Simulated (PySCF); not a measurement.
**C5H6N2Si (SMILES CC#C/C=N\[SiH2]C#N): density, localisation and related maps**

| atom | x (Å) | y (Å) | z (Å) |
| --- | --- | --- | --- |
| C | -1.0398 | 2.3208 | 0.1316 |
| C | -0.3361 | 1.2511 | 0.8040 |
| C | 0.2527 | 0.3093 | 1.2992 |
| C | 0.9304 | -0.8590 | 1.7666 |
| N | 1.1295 | -1.9205 | 1.0911 |
| Si | 0.7089 | -2.3869 | -0.5183 |
| C | -0.0739 | -1.0521 | -1.5855 |
| N | -0.5509 | -0.2197 | -2.2383 |
| H | -1.0808 | 2.1073 | -0.9491 |
| H | -2.0717 | 2.4027 | 0.5073 |
| H | -0.5427 | 3.2899 | 0.2904 |
| H | 1.3078 | -0.8184 | 2.8053 |
| H | 1.9423 | -2.8008 | -1.2336 |
| H | -0.2800 | -3.4939 | -0.4550 |

Geometry: PBE0-D3(BJ)/def2-SVP.

Computed with PBE0/pcSseg-1, SCF density, gas phase, non-relativistic in PySCF.

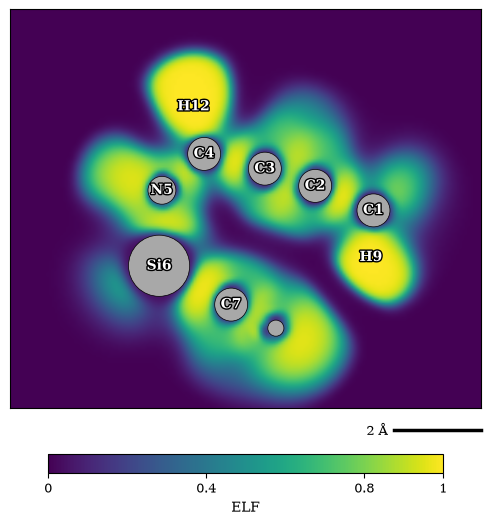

Figure 1. ELF on the plane of atoms C3, C4 and H12. Grey discs cover the atomic cores.

### Read the bonding off the picture.

Atoms in the plane: C, N, Si and H.
C–C (1.22 Å): the ELF peaks at about 0.85 between the atoms; a multiple bond.
Si–N (1.73 Å): the ELF peaks at about 0.90 between the atoms: a polar covalent bond.
C–Si (1.88 Å): the ELF peaks at about 1 between the atoms: localised, covalent bonding.
C–H (1.10 Å): the ELF climbs to about 1 towards the hydrogen, as it does in any bond to H: an ordinary covalent bond to hydrogen.
C–N (1.27 Å): the ELF peaks at about 0.90 between the atoms; localised, covalent bonding.
The ELF also peaks beside N8 and N5, away from the bonds: lone-pair regions.

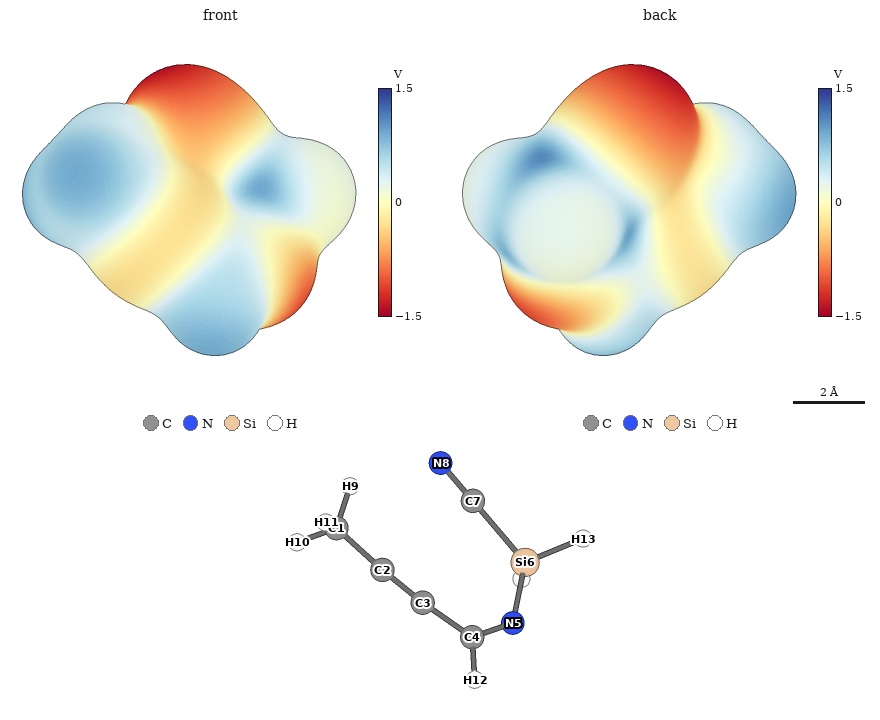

Figure 2. The electrostatic potential painted on the density surface at 0.001 e/bohr³, seen from the front and from behind; red is negative and blue positive. The bare structure is drawn below in the same view.

### Which sites attract a positive test charge, and which a negative one?

A positive charge is drawn to the negative regions and a negative charge to the positive ones. The most negative region (about −1.4 V) lies over N8, the most positive (about +1.0 V) over Si6. N8 is a likely acceptor of a hydrogen bond.

### What dipole moment does the calculation give?

Its dipole moment is 1.92 D.

The PBE0/pcSseg-1 NMR shielding run behind this (14 atoms in its input) needed 30 s of wall time on one thread of Arm Neoverse V2, with a peak memory of 0.82 GiB. The host was shared, so the time is rough.
